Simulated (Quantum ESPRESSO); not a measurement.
# Thickness dependence of 1T-TiTe2, part 5 of 7

Aim: screening, gap and ionisation potential of 1T-TiTe2 against the number of layers.

Quantum ESPRESSO 7.5; plane-wave DFT, PBE, GBRV ultrasoft pseudopotentials.

So far. Step 7 (Electrostatic potential, 1 layer): The slope in the vacuum is 0.100 eV/Å for an applied 0.10 V/Å, as it should be. Step 8 (Bands along a path, 1 layer: no field): By band count these two levels touch or overlap: there is no gap, and they are no band edges.

### Step 10. Variable-cell relaxation, 2 layers

Level of this step: plane-wave DFT, PBE-D3(BJ), GBRV ultrasoft pseudopotentials (Quantum ESPRESSO 7.5).

System of this step: 1T-TiTe2, 2 layers, AA stacking. The cell holds 6 atoms: 4 Te and 2 Ti. Cell: a = 3.750 Å, b = 3.750 Å, c = 27.652 Å, α = 90.0°, β = 90.0°, γ = 120.0°. It derives from TiTe2. Vacuum lies along c.

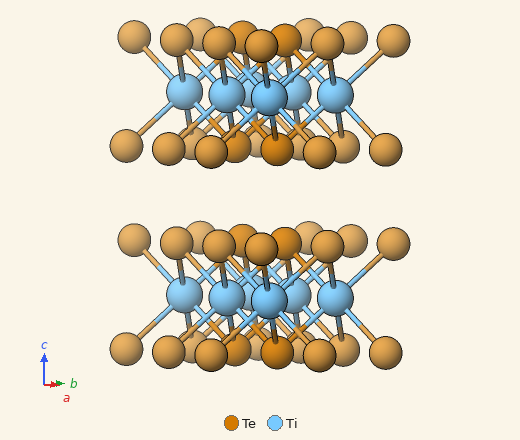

The cell of this step (tellurium orange, titanium blue). 2×1×1 cells are drawn. Some periodic images of atoms are drawn too.

Input file n2.relax.in:

```
&control
  prefix = 'n2.relax'
  outdir = './out'
  pseudo_dir = './pseudo'
  nstep = 50
  forc_conv_thr = 0.0004
  calculation = 'vc-relax'
  etot_conv_thr = 1e-06
/
&system
  ibrav = 0
  nat = 6
  ntyp = 2
  ecutwfc = 50
  ecutrho = 250
  vdw_corr = 'grimme-d3'
  dftd3_version = 4
  occupations = 'smearing'
  smearing = 'fd'
  degauss = 0.004
/
&electrons
  conv_thr = 1e-09
  mixing_beta = 0.4
  electron_maxstep = 120
  mixing_mode = 'plain'
/
&ions
/
&cell
  cell_dofree = '2Dxy'
  press_conv_thr = 0.3
/
ATOMIC_SPECIES
  Te  127.6000  te_pbe_v1.uspp.F.UPF
  Ti  47.8670  ti_pbe_v1.4.uspp.F.UPF
CELL_PARAMETERS angstrom
  3.75000000000000 0.00000000000000 0.00000000000000
  -1.87500000000000 3.24759526419164 0.00000000000000
  0.00000000000000 0.00000000000000 27.65184330627361
ATOMIC_POSITIONS crystal
  Te  0.666666666667 0.333333333333 0.307393612276
  Ti  0.000000000000 0.000000000000 0.373861543770
  Te  0.333333333333 0.666666666667 0.440329475264
  Te  0.666666666667 0.333333333333 0.559670524736
  Ti  0.000000000000 0.000000000000 0.626138456230
  Te  0.333333333333 0.666666666667 0.692606387724
K_POINTS automatic
  12 12 1 0 0 0
```

The run is started by

```bash
$ OMP_NUM_THREADS=1 mpirun -n 4 pw.x -nk 4 -in n2.relax.in > n2.relax.out
```

What it wrote:

```text
[banner, memory and clock lines left out]
Program PWSCF v.7.5 starts

          URL

     Message from routine setup:
     using ibrav=0 with symmetry is DISCOURAGED, use correct ibrav instead

     G-vector sticks info

     bravais-lattice index     =            0
     lattice parameter (alat)  =       7.0865  a.u.
     unit-cell volume          =    2272.5521 (a.u.)^3
     number of atoms/cell      =            6
     number of atomic types    =            2
     number of electrons       =        48.00
     number of Kohn-Sham states=           29
     kinetic-energy cutoff     =      50.0000  Ry
     charge density cutoff     =     250.0000  Ry
     scf convergence threshold =      1.0E-09
     mixing beta               =       0.4000
     number of iterations used =            8  plain     mixing
     energy convergence thresh.=      1.0E-06
     force convergence thresh. =      4.0E-04
     press convergence thresh. =      3.0E-01
     Exchange-correlation=  SLA  PW   PBX  PBC
                           (   1   4   3   4   0   0   0)
     nstep                     =           50

     celldm(1)=   7.086473  celldm(2)=   0.000000  celldm(3)=   0.000000
     celldm(4)=   0.000000  celldm(5)=   0.000000  celldm(6)=   0.000000

     crystal axes: (cart. coord. in units of alat)
               a(1) = (   1.000000   0.000000   0.000000 )
               a(2) = (  -0.500000   0.866025   0.000000 )
               a(3) = (   0.000000   0.000000   7.373825 )

     reciprocal axes: (cart. coord. in units 2 pi/alat)
               b(1) = (  1.000000  0.577350 -0.000000 )
               b(2) = (  0.000000  1.154701  0.000000 )
               b(3) = (  0.000000 -0.000000  0.135615 )

     PseudoPot. # 1 for Te read from file:
     ./pseudo/te_pbe_v1.uspp.F.UPF
     Pseudo is Ultrasoft + core correction, Zval =  6.0
     Generated by new atomic code, or converted to UPF format
     Using radial grid of  891 points,  5 beta functions with:
                l(1) =   0
                l(2) =   0
                l(3) =   1
                l(4) =   1
                l(5) =   2
     Q(r) pseudized with  6 coefficients,  rinner =    1.800   1.800   1.800
                                                       1.800   1.800

     PseudoPot. # 2 for Ti read from file:
     ./pseudo/ti_pbe_v1.4.uspp.F.UPF
     Pseudo is Ultrasoft + core correction, Zval = 12.0
     Generated by new atomic code, or converted to UPF format
     Using radial grid of  851 points,  6 beta functions with:
                l(1) =   0
                l(2) =   0
                l(3) =   1
                l(4) =   1
                l(5) =   2
                l(6) =   2
     Q(r) pseudized with  6 coefficients,  rinner =    1.000   1.000   1.000
                                                       1.000   1.000

     atomic species   valence    mass     pseudopotential
     Te                6.00   127.60000     Te( 1.00)
     Ti               12.00    47.86700     Ti( 1.00)

     12 Sym. Ops., with inversion, found

   Cartesian axes

     site n.     atom                  positions (alat units)
         1        Te     tau(   1) = (   0.5000000   0.2886751   2.2666667  )
         2        Ti     tau(   2) = (   0.0000000   0.0000000   2.7567896  )
         3        Te     tau(   3) = (  -0.0000000   0.5773503   3.2469124  )
         4        Te     tau(   4) = (   0.5000000   0.2886751   4.1269124  )
         5        Ti     tau(   5) = (   0.0000000   0.0000000   4.6170353  )
         6        Te     tau(   6) = (  -0.0000000   0.5773503   5.1071582  )

     DFT-D3 Dispersion Correction (3-body terms):
       Reference C6 values for interpolation:

         atom   Coordination number   C6
         Ti         0.000          2723.84
         Ti         1.830           604.00
         Ti         3.868           643.18
         Te         0.000           851.07
         Te         0.981           850.20
         Te         1.964           837.16

       Values used:

         atom   Coordination number  R0_AB[au]  C6      C8
         Te         3.575            3.676    837.16  84978.06
         Ti         6.212            3.557    643.18  76289.64
         Te         3.776            3.676    837.16  84978.05
         Te         3.776            3.676    837.16  84978.05
         Ti         6.212            3.557    643.18  76289.64
         Te         3.575            3.676    837.16  84978.06

         Molecular C6 ( Ry / a.u.^6 ) =     27635.28

     number of k points=    19  Fermi-Dirac smearing, width (Ry)=  0.0040
                       cart. coord. in units 2pi/alat
        k(    1) = (   0.0000000   0.0000000   0.0000000), wk =   0.0138889
        k(    2) = (   0.0000000   0.0962250   0.0000000), wk =   0.0833333
        k(    3) = (   0.0000000   0.1924501   0.0000000), wk =   0.0833333
        k(    4) = (   0.0000000   0.2886751   0.0000000), wk =   0.0833333
        k(    5) = (   0.0000000   0.3849002   0.0000000), wk =   0.0833333
        k(    6) = (   0.0000000   0.4811252   0.0000000), wk =   0.0833333
        k(    7) = (   0.0000000  -0.5773503   0.0000000), wk =   0.0416667
        k(    8) = (   0.0833333   0.1443376   0.0000000), wk =   0.0833333
        k(    9) = (   0.0833333   0.2405626   0.0000000), wk =   0.1666667
        k(   10) = (   0.0833333   0.3367877   0.0000000), wk =   0.1666667
        k(   11) = (   0.0833333   0.4330127   0.0000000), wk =   0.1666667
        k(   12) = (   0.0833333   0.5292377   0.0000000), wk =   0.1666667
        k(   13) = (   0.1666667   0.2886751   0.0000000), wk =   0.0833333
        k(   14) = (   0.1666667   0.3849002   0.0000000), wk =   0.1666667
        k(   15) = (   0.1666667   0.4811252   0.0000000), wk =   0.1666667
        k(   16) = (   0.1666667   0.5773503   0.0000000), wk =   0.0833333
        k(   17) = (   0.2500000   0.4330127   0.0000000), wk =   0.0833333
        k(   18) = (   0.2500000   0.5292377   0.0000000), wk =   0.1666667
        k(   19) = (   0.3333333   0.5773503   0.0000000), wk =   0.0277778

     Dense  grid:   151577 G-vectors     FFT dimensions: (  36,  36, 270)

     Smooth grid:   108355 G-vectors     FFT dimensions: (  32,  32, 240)

     Initial potential from superposition of free atoms

     starting charge      45.9990, renormalised to      48.0000

     negative rho (up, down):  3.751E-03 0.000E+00
     Starting wfcs are   36 randomized atomic wfcs

     per-process dynamical memory:   143.8 Mb

     Self-consistent Calculation

     iteration #  1     ecut=    50.00 Ry     beta= 0.40
     Davidson diagonalization with overlap
[...]
negative rho (up, down):  2.979E-03 0.000E+00

     total energy              =    -344.98507253 Ry
     estimated scf accuracy    <          3.9E-10 Ry

     iteration # 14     ecut=    50.00 Ry     beta= 0.40
     Davidson diagonalization with overlap
     ethr =  8.05E-13,  avg # of iterations =  1.9

     negative rho (up, down):  2.979E-03 0.000E+00

     total energy              =    -344.98507253 Ry
     estimated scf accuracy    <          1.9E-10 Ry

     iteration # 15     ecut=    50.00 Ry     beta= 0.40
     Davidson diagonalization with overlap
     ethr =  4.01E-13,  avg # of iterations =  3.5

     negative rho (up, down):  2.979E-03 0.000E+00

     End of self-consistent calculation

          k = 0.0000 0.0000 0.0000 ( 13383 PWs)   bands (ev):

   -55.8960 -55.8960 -32.1497 -32.1497 -32.1497 -32.1497 -32.1242 -32.1242
   -11.0677 -10.6525 -10.1021  -9.7599  -3.6145  -2.5071  -0.6917   0.0290
     0.0290   0.0695   0.0695   0.7649   1.8509   1.9684   1.9684   1.9770
     1.9770   2.5189   2.6448   2.6448   2.8256

          k =-0.0000 0.0979 0.0000 ( 13447 PWs)   bands (ev):

   -55.8958 -55.8958 -32.1533 -32.1533 -32.1505 -32.1505 -32.1234 -32.1234
   -10.9858 -10.5710 -10.0400  -9.7074  -3.5228  -2.4261  -0.8687  -0.2523
     0.0306   0.0845   0.1380   0.8733   1.4119   1.5200   1.7023   1.7641
     1.8733   2.1715   2.7190   2.8168   2.9694

          k =-0.0000 0.1958 0.0000 ( 13504 PWs)   bands (ev):

   -55.8950 -55.8950 -32.1633 -32.1633 -32.1528 -32.1528 -32.1212 -32.1212
   -10.7472 -10.3348  -9.8609  -9.5585  -3.2601  -2.2073  -1.2691  -0.8024
     0.0155   0.1045   0.1351   0.1748   0.3882   0.9766   1.2930   1.4030
     1.7845   2.0069   2.6905   2.9604   3.0757

          k =-0.0000 0.2936 0.0000 ( 13544 PWs)   bands (ev):

   -55.8940 -55.8940 -32.1769 -32.1769 -32.1560 -32.1560 -32.1182 -32.1182
   -10.3762  -9.9722  -9.5888  -9.3408  -2.8862  -2.0478  -1.7592  -1.3827
    -1.0883  -0.8180  -0.0674   0.0086   0.0688   0.7339   0.9906   1.1371
     1.5845   1.7722   2.7427   2.9355   3.0474

          k =-0.0000 0.3915 0.0000 ( 13584 PWs)   bands (ev):

   -55.8929 -55.8929 -32.1904 -32.1904 -32.1592 -32.1592 -32.1152 -32.1152
    -9.9251  -9.5447  -9.2737  -9.1085  -2.7704  -2.6892  -2.2093  -1.9287
    -1.8263  -1.1089  -0.3339  -0.2203  -0.0473   0.3844   0.8354   1.0289
     1.3831   1.5766   2.8626   2.8821   2.9530

          k =-0.0000 0.4894 0.0000 ( 13556 PWs)   bands (ev):

   -55.8922 -55.8922 -32.2003 -32.2003 -32.1615 -32.1615 -32.1130 -32.1130
    -9.4984  -9.1717  -9.0044  -8.9417  -3.4271  -3.3143  -2.7612  -2.3913
    -1.5267  -0.8921  -0.6006  -0.3592  -0.1679   0.1256   0.7669   1.0085
     1.2639   1.4637   2.8285   2.8568   3.0540

          k = 0.0000-0.5873 0.0000 ( 13582 PWs)   bands (ev):

   -55.8919 -55.8919 -32.2039 -32.2039 -32.1623 -32.1623 -32.1122 -32.1122
    -9.2949  -9.0282  -8.8962  -8.8861  -3.6927  -3.6317  -2.9499  -2.5736
    -1.2414  -0.9582  -0.6127  -0.4127  -0.2162   0.0443   0.7459   1.0076
     1.2220   1.4240   2.8238   2.8253   3.1665

          k = 0.0848 0.1468 0.0000 ( 13502 PWs)   bands (ev):

   -55.8952 -55.8952 -32.1599 -32.1599 -32.1523 -32.1523 -32.1219 -32.1219
   -10.8255 -10.4121  -9.9194  -9.6067  -3.3452  -2.2748  -1.1412  -0.6305
     0.0165   0.0234   0.2023   0.6747   0.7716   0.9000   1.2487   1.3678
     1.8968   2.1460   2.7291   2.9178   2.9730

          k = 0.0848 0.2447 0.0000 ( 13549 PWs)   bands (ev):

   -55.8943 -55.8943 -32.1712 -32.1712 -32.1555 -32.1555 -32.1193 -32.1193
   -10.5199 -10.1118  -9.6929  -9.4224  -3.0203  -2.0473  -1.5518  -1.1443
    -0.6035  -0.3890  -0.0408   0.0334   0.2221   0.6107   0.8145   1.0601
     1.8620   2.0514   2.7312   2.8500   2.9333

          k = 0.0848 0.3426 0.0000 ( 13565 PWs)   bands (ev):

   -55.8933 -55.8933 -32.1842 -32.1842 -32.1593 -32.1593 -32.1163 -32.1163
   -10.1057  -9.7130  -9.3962  -9.1944  -2.6978  -2.2659  -1.9372  -1.6950
    -1.5238  -1.1534  -0.3182  -0.2475   0.0978   0.3741   0.4816   0.6737
     1.7796   1.9528   2.6974   2.8726   2.9671

          k = 0.0848 0.4405 0.0000 ( 13595 PWs)   bands (ev):

   -55.8924 -55.8924 -32.1954 -32.1954 -32.1625 -32.1625 -32.1137 -32.1137
    -9.6571  -9.3028  -9.0960  -8.9901  -3.0485  -2.9643  -2.5046  -2.1708
    -1.6883  -0.9523  -0.5849  -0.4664  -0.1427   0.1912   0.2510   0.3953
     1.7152   1.9013   2.7562   2.8515   3.0318

          k = 0.0848 0.5383 0.0000 ( 13599 PWs)   bands (ev):

   -55.8919 -55.8919 -32.2018 -32.2018 -32.1644 -32.1644 -32.1122 -32.1122
    -9.3165  -9.0370  -8.8981  -8.8789  -3.5601  -3.4740  -2.8534  -2.4941
    -1.3119  -0.9031  -0.6579  -0.5810  -0.2875   0.0100   0.1403   0.3393
     1.6635   1.8640   2.8143   2.8447   3.1044

          k = 0.1695 0.2936 0.0000 ( 13562 PWs)   bands (ev):

   -55.8934 -55.8934 -32.1810 -32.1810 -32.1602 -32.1602 -32.1167 -32.1167
   -10.1690  -9.7727  -9.4396  -9.2257  -2.7083  -2.0603  -1.8395  -1.4858
    -1.2566  -1.1610  -0.3495  -0.1761  -0.0955   0.0381   0.3247   0.6993
     2.0058   2.1258   2.6176   2.7777   2.9768

          k = 0.1695 0.3915 0.0000 ( 13578 PWs)   bands (ev):

   -55.8925 -55.8925 -32.1903 -32.1903 -32.1654 -32.1654 -32.1142 -32.1141
    -9.7477  -9.3807  -9.1491  -9.0186  -2.6705  -2.5755  -2.1956  -2.0139
    -1.7017  -1.0052  -0.7722  -0.6689  -0.3347  -0.2977  -0.0236   0.2589
     2.0926   2.2291   2.5730   2.8240   3.0497

          k = 0.1695 0.4894 0.0000 ( 13585 PWs)   bands (ev):

   -55.8919 -55.8919 -32.1968 -32.1968 -32.1694 -32.1694 -32.1123 -32.1123
    -9.3555  -9.0563  -8.9025  -8.8659  -3.1825  -3.0889  -2.6270  -2.3310
    -1.3865  -1.1087  -0.9800  -0.7692  -0.5591  -0.4332  -0.2795  -0.0682
     2.0537   2.2871   2.6977   2.8702   3.0563

          k = 0.1695 0.5873 0.0000 ( 13598 PWs)   bands (ev):

   -55.8916 -55.8916 -32.1992 -32.1992 -32.1709 -32.1709 -32.1116 -32.1116
    -9.1687  -8.9532  -8.8030  -8.8010  -3.4242  -3.3371  -2.7513  -2.4392
    -1.2962  -1.2334  -0.8971  -0.8053  -0.5947  -0.5440  -0.3556  -0.1450
     2.0157   2.2668   2.8429   2.8757   3.0321

          k = 0.2543 0.4405 0.0000 ( 13594 PWs)   bands (ev):

   -55.8919 -55.8919 -32.1935 -32.1935 -32.1727 -32.1727 -32.1123 -32.1123
    -9.3735  -9.0662  -8.9051  -8.8600  -2.8238  -2.8218  -2.5170  -2.3076
    -1.4362  -1.3239  -1.2776  -0.9343  -0.8577  -0.5657  -0.2491  -0.1574
     2.3832   2.3844   2.5646   2.7983   3.0261

          k = 0.2543 0.5383 0.0000 ( 13616 PWs)   bands (ev):

   -55.8915 -55.8915 -32.1940 -32.1940 -32.1783 -32.1783 -32.1112 -32.1112
    -9.0945  -8.9186  -8.7454  -8.7437  -3.0673  -2.9672  -2.5757  -2.3536
    -1.8787  -1.7385  -1.2849  -1.0576  -0.9010  -0.5615  -0.4405  -0.3085
     2.3457   2.5530   2.6759   2.8718   2.9254

          k = 0.3391 0.5873 0.0000 ( 13626 PWs)   bands (ev):

   -55.8914 -55.8914 -32.1877 -32.1877 -32.1869 -32.1869 -32.1108 -32.1108
    -8.9391  -8.9391  -8.6825  -8.6825  -2.7977  -2.6540  -2.6540  -2.4083
    -2.2087  -2.2087  -1.6067  -1.2023  -0.7222  -0.7222  -0.3994  -0.3994
     2.6272   2.6272   2.6909   2.6942   2.8927

     the Fermi energy is     1.4883 ev

!    total energy              =    -344.98507253 Ry
     estimated scf accuracy    <          3.9E-11 Ry
     smearing contrib. (-TS)   =      -0.00174425 Ry
     internal energy E=F+TS    =    -344.98332828 Ry

     The total energy is F=E-TS. E is the sum of the following terms:
     one-electron contribution =   -2036.31737196 Ry
     hartree contribution      =    1022.53837572 Ry
     xc contribution           =     -94.02031706 Ry
     ewald contribution        =     763.00139442 Ry
     DFT-D3 Dispersion         =      -0.18540941 Ry

     convergence has been achieved in  15 iterations

     negative rho (up, down):  2.979E-03 0.000E+00

     Forces acting on atoms (cartesian axes, Ry/au):

     atom    1 type  1   force =     0.00000000    0.00000000    0.00123957
     atom    2 type  2   force =     0.00000000   -0.00000000   -0.00534845
     atom    3 type  1   force =    -0.00000
```

Elapsed: 28 min, on 4 MPI ranks of Arm Neoverse V1, shared host; peak memory 1.1 GiB; 1.9 h of CPU time.

The steps of the relaxation (22 of 25):

```csv
step,energy less that of the first step (eV),largest force (eV/Å),volume (Å³)
1,0.0000,0.8288,336.76
2,-0.0768,0.6761,334.45
3,-0.1410,0.5017,331.92
4,-0.1976,0.2264,328.14
6,-0.2093,0.0875,325.38
7,-0.2099,0.0751,325.30
8,-0.2109,0.0612,325.11
9,-0.2124,0.0673,324.77
10,-0.2146,0.0775,324.23
11,-0.2174,0.0884,323.40
12,-0.2210,0.0984,322.16
14,-0.2264,0.0998,319.14
15,-0.2287,0.1073,318.48
16,-0.2322,0.1111,318.27
17,-0.2382,0.1103,318.64
18,-0.2461,0.1401,320.30
19,-0.2519,0.1795,323.09
20,-0.2554,0.1375,325.47
22,-0.2577,0.0112,326.99
23,-0.2577,0.0016,326.80
24,-0.2577,0.0010,326.74
25,-0.2576,0.0009,326.74
```

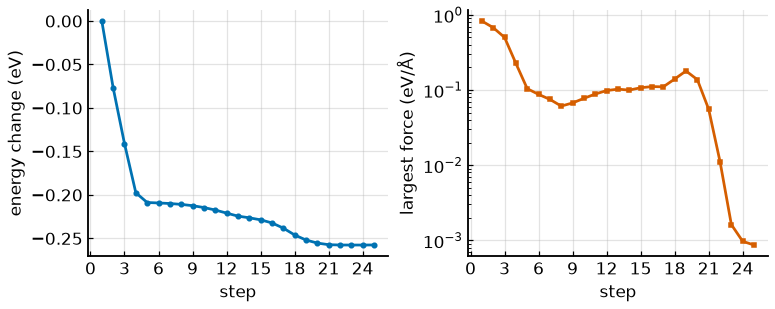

Energy and largest force along the relaxation.

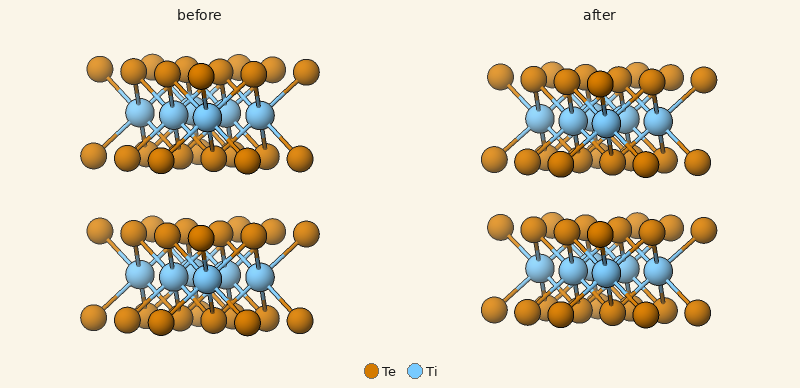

The structure before and after the relaxation, drawn at the same scale.

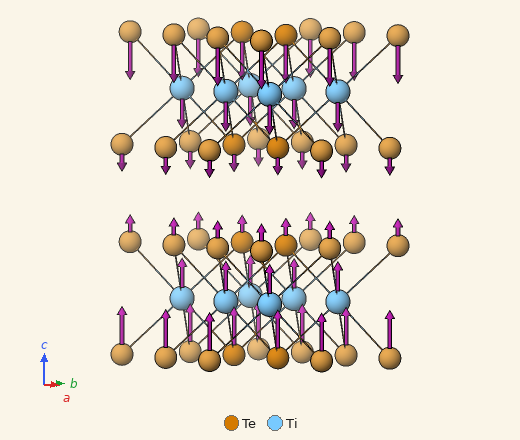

Displacements in the relaxation, exaggerated, measured against the changing cell; the longest in the cell stands for 0.33 Å. 2×1×1 cells are drawn. Some periodic images of atoms are drawn too.

```csv
cell as run,before,after,change
a (Å),3.750,3.694,-1.5 %
b (Å),3.750,3.694,-1.5 %
```

The atoms that moved most (Å, along periodic axes as changes of fractional coordinates times the final cell, across vacuum about the mean position):

```csv
atom,dx,dy,dz,length
Te1,0.000,0.000,0.334,0.334
Te6,0.000,0.000,-0.334,0.334
Ti5,0.000,0.000,-0.261,0.261
Ti2,0.000,0.000,0.261,0.261
Te4,0.000,0.000,-0.157,0.157
Te3,0.000,0.000,0.157,0.157
```

The relaxed structure:

```xyz
6
Lattice="3.6938 0.0000 0.0000 -1.8469 3.1989 0.0000 0.0000 0.0000 27.6518" Properties=species:S:1:pos:R:3
Te    1.8469    1.0663    8.8345
Ti    0.0000    0.0000   10.5990
Te    0.0000    2.1326   12.3327
Te    1.8469    1.0663   15.3192
Ti    0.0000    0.0000   17.0529
Te    0.0000    2.1326   18.8174
```

 The last row is no step: it is a fresh SCF in the final cell with a new plane-wave basis, +0 meV from the row before.

This step gave:

| Quantity | Value |
| --- | --- |
| free energy | -4693.7632 eV |
| energy at zero smearing | -4693.7514 eV |
| Fermi energy | 1.462 eV |

(Part 5 of 7 ends here.)

[Logs are printed without paths, hosts, clocks, repeated set-up lines and the standing remarks that a program may print on its own settings, such as how far it seeks lower states.]

[Hosts, paths, dates, database ids (printed as entryN), source tags and the programs' standing remarks are cut or masked in the printed files.]

[Maps of the electrostatic potential energy from the unnamed code leave out the sawtooth potential of an applied field or a dipole correction, so their vacuum need not be flat; planar profiles and work functions include it.]
